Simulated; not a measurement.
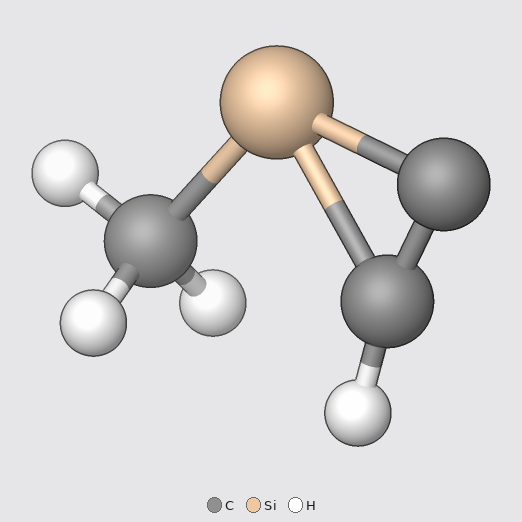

The geometry was computed by an optimisation with PBE0-D4/def2-TZVP. No frequency run is at hand to confirm it as a minimum. Level of theory: RKS PBE0-D4/def2-TZVPP.

Computed properties:

The species is C3H4Si.
- HOMO energy (Kohn–Sham orbital): −6.20 eV
- LUMO energy (Kohn–Sham orbital): −2.25 eV
- HOMO–LUMO gap: 3.95 eV
- dispersion correction: −13.9 kJ/mol

Cost: the PBE0-D4/def2-TZVPP run behind this (8 atoms in its input) took 2.3 s of wall time on 2 threads of Arm Neoverse V2. The host was shared with other jobs. The program was a development build.
